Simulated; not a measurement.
# Atomic motion in the optical modes of CsH

CsH, hexagonal, space group P6₃/mmc (No. 194), a = 4.284 Å and c = 7.686 Å. The arrows show how the atoms move in three of the vibrations at the zone centre; half a period later all arrows turn round. Modes computed with PBEsol by linear response (a plane-wave cutoff of 420 eV and 9 × 9 × 4 k-points), at the computed lattice constants.

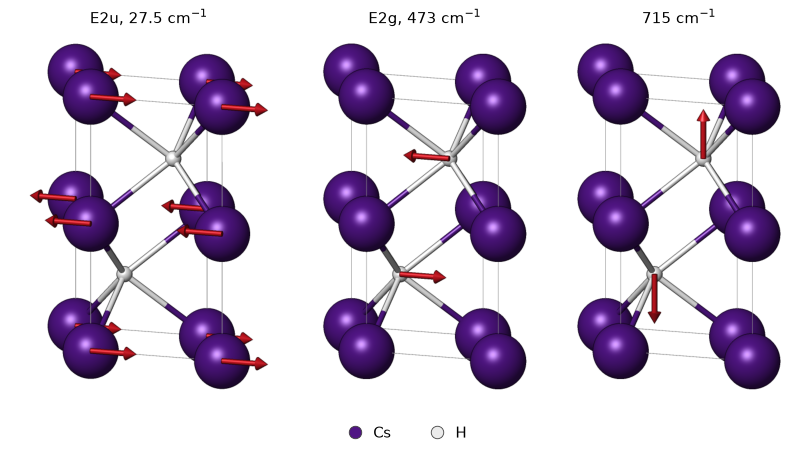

- The E2u mode at 27.5 cm⁻¹ is twofold, so the motion can also point elsewhere; in it the H atoms stay at rest and the Cs atoms move. It absorbs no infrared light.
- The E2g mode at 473 cm⁻¹ is twofold, so the motion can also point elsewhere; in it the Cs atoms stay at rest and the H atoms move. It absorbs no infrared light.
- The mode at 715 cm⁻¹: the Cs atoms stay at rest and the H atoms move. It absorbs no infrared light.

The structure was drawn up for calculations; no measured crystal of this kind stands behind it.

Cost of the run (DFPT phonons, PBEsol, CsH, 4 atoms, k-mesh 9×9×4, cutoff 420 eV): 79 s of wall time on 2 threads of Arm Neoverse V2, shared host.
